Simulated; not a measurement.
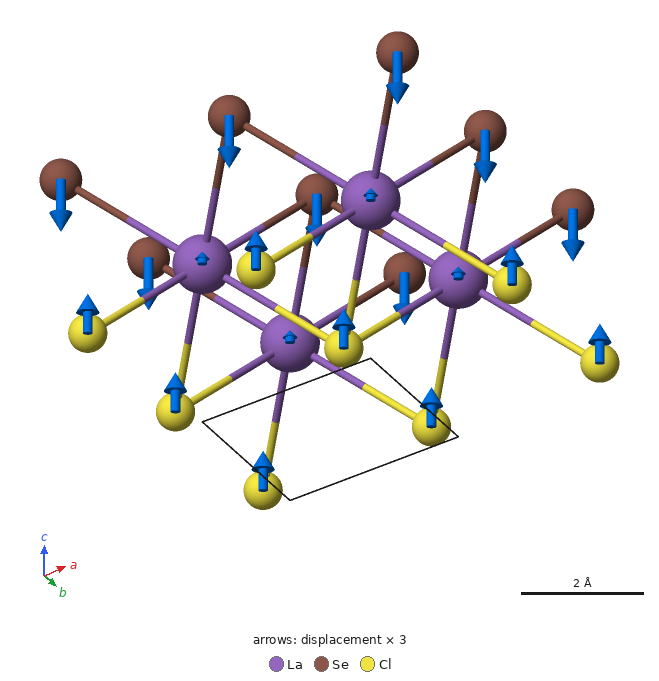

This is a relaxation of a slab of composition LaSeCl (coarse preliminary run). The starting structure is drawn; blue arrows show the displacements (the part carried along by the change of the cell is left out), 3 times their true length.

A ball-and-stick model of the cell of the calculation, outlined in the plane, without the vacuum, seen from a free direction.

Method: DFT PBE+D3(BJ), scalar-relativistic, plane waves, PAW.

Input file:
```yaml
crystal:
  lattice:
    - [4.28789504, 0.0, 0.0]
    - [-2.14394752, 3.7134260334, 0.0]
    - [0.0, 0.0, 32.0]
  atoms:
    - { symbol: La, position: [0.0, 0.0, 0.5] }
    - { symbol: Se, position: [0.3333333333, 0.6666666667, 0.5545592859] }
    - { symbol: Cl, position: [0.6666666667, 0.3333333333, 0.4454407141] }
  periodic: [true, true, false]
basis:
  ecutwfc: 420
kpoints:
  mp_grid: { grid: [6, 6, 1] }
hamiltonian:
  xc: pbe
  dispersion: d3bj
scf:
  occupations: { method: gaussian, width: 0.1 }
output:
  forces: true
  stress: true
  eigenvalues: true
relax:
  adjacent_minimum: "off"
  f_tol: 0.05
  max_steps: 80
  cell: { stress_2d_tol: 0.02 }
```

Command:
```bash
dft run input.yaml --threads 2 --pin off --max-ram 5632MiB --backend cpu --events-out ev --progress --plain --runs-dir out
```

What happened in the run?

Se2 moves most relative to the cell and the layer's centre: 0.30 Å along the normal (−c). Largest moves by element: Se 0.30 Å, Cl 0.23 Å, La 0.07 Å. In the plane the drawn cell goes a 4.288 → 4.395 Å (+2.5 %), b 4.288 → 4.395 Å (+2.5 %). Some distances before and after: La1–Se2 3.029 → 2.885 Å, La1–Cl3 3.029 → 2.993 Å. Among the angles between lasting bonds that change: La1–Se2–La1 90.1° → 99.2°, Se2–La1–Se2 90.1° → 99.2°, Se2–La1–Cl3 89.9° → 83.1°. The energy falls by 0.310 eV per cell of the calculation in 5 accepted moves (6 points after the start). The largest force component goes from 1.7 to 0.00029 eV/Å. The SCF was repeated once at an unchanged geometry on a basis and grid sized afresh for the cell, which shifted the energy by 0.1 meV per cell of the calculation at most. Cost: 37 s on 2 threads of Arm Neoverse V1, with other jobs on the host, peak memory 0.65 GiB.
